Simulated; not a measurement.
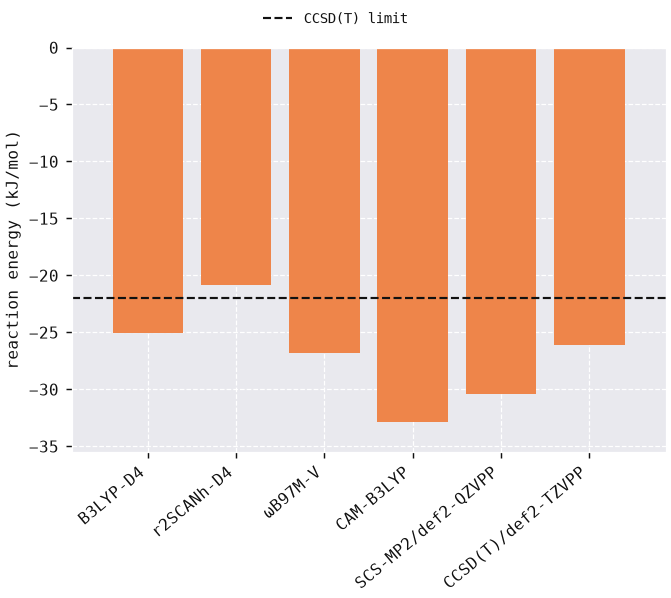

Electronic reaction energy of BGeH₄F ([BH2][GeH2][F]) + H₂ ([H][H]) → GeH₃F ([F][GeH3]) + BH₃ (B) (SMILES in brackets) at several levels (functionals in def2-TZVPP unless a basis is named), isolated molecules at PBE0-D4 triple-zeta geometries, minima by their frequencies, no zero-point or thermal terms. The line is frozen-core CCSD(T) at the basis limit (MP2 extrapolated from triple and quadruple zeta, plus CCSD(T) less MP2 in a smaller set). No dispersion term is added to CAM-B3LYP. The distance of SCS-MP2/def2-QZVPP and CCSD(T)/def2-TZVPP to the limit includes basis error. The limit lies 4.1 kJ/mol from CCSD(T)/def2-TZVPP, so the line itself is uncertain by a part of that.

**What range do the values span, the line included?**

From −32.9 kJ/mol (CAM-B3LYP) to −20.9 kJ/mol (r2SCANh-D4).

**Give the values.**

| level | kJ/mol | less CCSD(T) limit |
| --- | --- | --- |
| B3LYP-D4 | −25.1 | −3.1 |
| r2SCANh-D4 | −20.9 | 1.1 |
| ωB97M-V | −26.8 | −4.8 |
| CAM-B3LYP | −32.9 | −10.8 |
| SCS-MP2/def2-QZVPP | −30.4 | −8.4 |
| CCSD(T)/def2-TZVPP | −26.1 | −4.1 |
| CCSD(T) limit | −22.0 | 0.0 |

Known limits of this run: no scalar relativity up to krypton; outer-core shells are correlated without core-valence functions, which makes the correlated values less sure.
